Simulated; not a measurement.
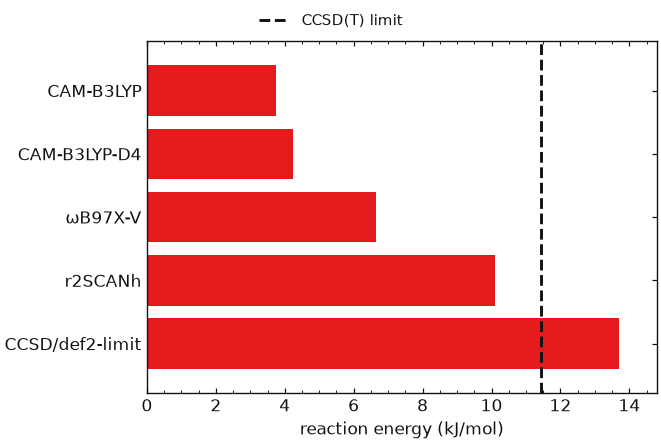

Electronic reaction energy of C₂H₇OSi ([CH2]C[SiH2]O) [doublet] → C₂H₇OSi (CO[SiH]C) [doublet] (SMILES in brackets) at several levels (functionals in def2-TZVPP unless a basis is named), isolated molecules at PBE0-D4 triple-zeta geometries, minima by their frequencies, no zero-point or thermal terms. The line is frozen-core CCSD(T) at the basis limit (MP2 extrapolated from triple and quadruple zeta, plus CCSD(T) less MP2 in a smaller set). No dispersion term is added to CAM-B3LYP and r2SCANh.

### Which level comes closest to the line (CCSD(T) limit), and which misses most?

Closest r2SCANh (10.1 kJ/mol), against 11.4 kJ/mol; farthest CAM-B3LYP (3.7 kJ/mol).

### Give the values.

| level | kJ/mol | less CCSD(T) limit |
| --- | --- | --- |
| CAM-B3LYP | 3.7 | −7.7 |
| CAM-B3LYP-D4 | 4.2 | −7.2 |
| ωB97X-V | 6.7 | −4.8 |
| r2SCANh | 10.1 | −1.3 |
| CCSD/def2-limit | 13.7 | 2.3 |
| CCSD(T) limit | 11.4 | 0.0 |

Known limits of this run: one conformer of each flexible molecule.
